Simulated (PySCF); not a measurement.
**doublet [C2H2F2]+ at 6 levels**

We compute a comparison of 6 runs (UHF/STO-3G, UHF/3-21G, UB3LYP/6-31G*, U-wB97M-V/aug-cc-pVDZ, UB2PLYP/aug-cc-pVDZ, USCS-MP2/aug-cc-pVDZ) of doublet [C2H2F2]+. Input form: a Python script.

The results are computed with PySCF 2.14.0.

1 further run of the same task is left out (set aside as unsound or not needed). Runs told in other sessions of the task aren't counted.

### Step 1. The structure to begin with

The species is [C2H2F2]+ (6 atoms), meant as a doublet with charge +1. As SMILES of the parent species, `C=C(F)F`. The coordinates come from a PBE0-D4/def2-TZVP relaxation. That shape belongs to the parent species and isn't relaxed for this state.

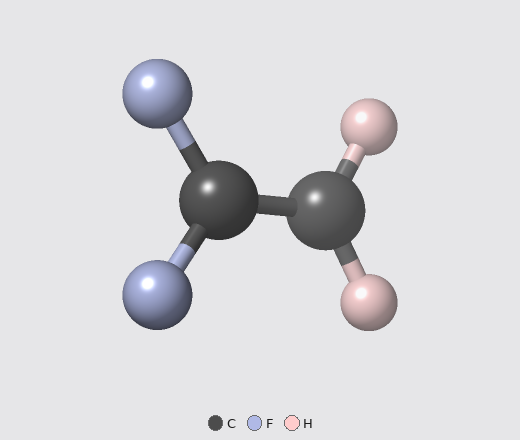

Viewed from a chosen angle; carbon dark grey, fluorine light blue, hydrogen pink.

### Step 2. The energy at UHF/STO-3G (run 1)

The input, calc.py:

```python
from pyscf import gto

mol = gto.M(
    atom=[
    ('C', (-0.115900, 0.471000, -0.544400)),
    ('C', (0.105000, -0.394600, 0.420100)),
    ('F', (-0.454900, -0.363600, 1.607600)),
    ('F', (0.919200, -1.422100, 0.343000)),
    ('H', (0.394200, 0.360600, -1.488400)),
    ('H', (-0.805600, 1.284800, -0.384200)),
],
    verbose=3,
    basis='sto-3g',
    charge=1,
    max_memory=1860,
    spin=1,
)

mf = mol.UHF()
mf.conv_tol = 1e-10
mf.kernel()
if not mf.converged:
    mf = mf.newton().run(mf.mo_coeff, mf.mo_occ)

energy = mf.e_tot
print('E = %.10f Eh' % energy)
```

Started as:

```bash
$ OMP_NUM_THREADS=1 python calc.py
```

The program printed:

```text
converged SCF energy = -271.725043430231  <S^2> = 0.75960449  2S+1 = 2.0095815
E = -271.7250434302 Eh
```

Wall time 0.71 s (1 thread of Arm Neoverse V2, shared host); peak memory 0.12 GiB.

### Step 3. A single-point energy at UHF/3-21G (run 2)

The input, run.py:

```python
from pyscf import gto

mol = gto.M(
    atom='''
C     -0.219019     0.890061    -1.028767
C      0.198421    -0.745686     0.793874
F     -0.859636    -0.687104     3.037924
F      1.737036    -2.687380     0.648176
H      0.744930     0.681435    -2.812668
H     -1.522363     2.427920    -0.726033
''',
    verbose=3,
    charge=1,
    basis='3-21g',
    spin=1,
    unit='bohr',
    max_memory=1860,
)

myscf = mol.UHF()
myscf.conv_tol = 1e-10
myscf.kernel()
if not myscf.converged:
    myscf = myscf.newton().run(myscf.mo_coeff, myscf.mo_occ)

energy = myscf.e_tot
print('Final energy', energy)
```

Started as:

```bash
$ OMP_NUM_THREADS=1 python run.py
```

The program printed:

```text
converged SCF energy = -273.889690308238  <S^2> = 0.75459666  2S+1 = 2.0045914
Final energy -273.8896903082384
```

Wall time 0.75 s (1 thread of Arm Neoverse V2, shared host); peak memory 0.12 GiB.

Runs 3 to 5 aren't shown in full; the table further down has their settings and results.

### Step 4. The energy at USCS-MP2/aug-cc-pVDZ (run 6)

The input, job.py:

```python
from pyscf import gto, mp

mol = gto.Mole()
mol.atom = '''
C     -0.219019     0.890061    -1.028767
C      0.198421    -0.745686     0.793874
F     -0.859636    -0.687104     3.037924
F      1.737036    -2.687380     0.648176
H      0.744930     0.681435    -2.812668
H     -1.522363     2.427920    -0.726033
'''
mol.spin = 1
mol.basis = 'aug-cc-pvdz'
mol.charge = 1
mol.unit = 'bohr'
mol.verbose = 3
mol.max_memory = 1860
mol.build()

myscf = mol.UHF()
myscf.conv_tol = 1e-10
myscf.kernel()
if not myscf.converged:
    myscf = myscf.newton().run(myscf.mo_coeff, myscf.mo_occ)

pt = mp.MP2(myscf, frozen=4).run()
e_tot = myscf.e_tot + 1.2 * pt.e_corr_os + pt.e_corr_ss / 3
print(f'total energy: {e_tot:.8f} hartree')
```

Started as:

```bash
$ OMP_NUM_THREADS=1 python job.py
```

The program printed:

```text
converged SCF energy = -275.431164264954  <S^2> = 0.75565384  2S+1 = 2.0056459
E(UMP2) = -276.062454163771  E_corr = -0.631289898816455
E(SCS-UMP2) = -276.04229536986  E_corr = -0.611131104906061
total energy: -276.04229537 hartree
```

Wall time 5.7 s (1 thread of Arm Neoverse V2, shared host); peak memory 0.33 GiB.

### Step 5. All runs side by side

```tsv
run	level	integration grid	nlc grid	energy (Eh)	HOMO energy (eV)	LUMO energy (eV)	⟨S²⟩	wall time
1	UHF/STO-3G	–	–	-271.725043	-19.60	-6.85	0.760	0.71 s
2	UHF/3-21G	–	–	-273.889690	-20.83	-8.80	0.755	0.75 s
3	UB3LYP/6-31G* (spherical functions)	5	–	-276.681363	-16.66	-13.22	0.752	18 s
4	U-wB97M-V/aug-cc-pVDZ	5	1	-276.638577	-19.28	-10.77	0.752	2.3 min
5	UB2PLYP/aug-cc-pVDZ	5	–	-276.501995	-18.51	-11.39	0.753	39 s
6	USCS-MP2/aug-cc-pVDZ	–	–	-276.042295	-20.85	-8.23	0.756	5.7 s
```

### Step 6. Outcome

| quantity | value |
| --- | --- |
| run 6: total energy | -276.04230 Eh |
| run 6: HOMO energy (Hartree–Fock orbitals) (highest over α and β) | -20.85 eV |
| run 6: LUMO energy (Hartree–Fock orbitals) (lowest over α and β) | -8.23 eV |
| run 6: correlation energy (4 core orbitals frozen) | -611.1 mEh |
| run 6: ⟨S²⟩ of the reference determinant | 0.756 |

What this shows: Totals of different functionals can't be ranked against each other. In run 1 the basis is minimal, so the values are rough. All runs together took 3.4 min, the longest 2.3 min.
